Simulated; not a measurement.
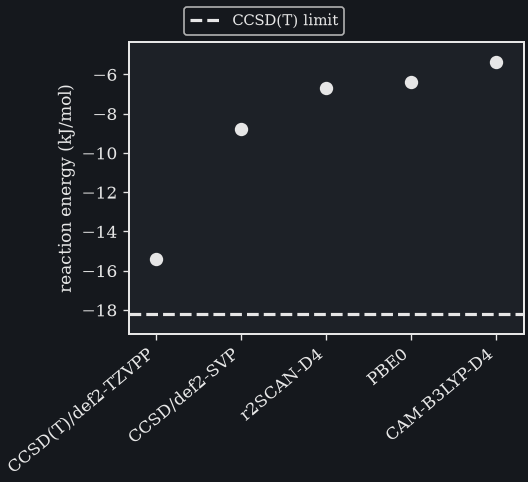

Electronic reaction energy of C₂H₅FO (COCF) + CH₅N (CN) → C₃H₉NO (CNCOC) + HF (F) (SMILES in brackets) at several levels (functionals in def2-TZVPP unless a basis is named), isolated molecules at PBE0-D4 triple-zeta geometries, minima by their frequencies, no zero-point or thermal terms. The line is frozen-core CCSD(T) at the basis limit (MP2 extrapolated from triple and quadruple zeta, plus CCSD(T) less MP2 in a smaller set). No dispersion term is added to PBE0. The distance of CCSD(T)/def2-TZVPP and CCSD/def2-SVP to the limit includes basis error.

Q: Which level comes closest to the line (CCSD(T) limit), and which misses most?

A: Closest CCSD(T)/def2-TZVPP (−15.4 kJ/mol), against −18.2 kJ/mol; farthest CAM-B3LYP-D4 (−5.4 kJ/mol).

Q: What range do the values span, the line included?

A: From −18.2 kJ/mol (CCSD(T) limit) to −5.4 kJ/mol (CAM-B3LYP-D4).

Note: one conformer of each flexible molecule.
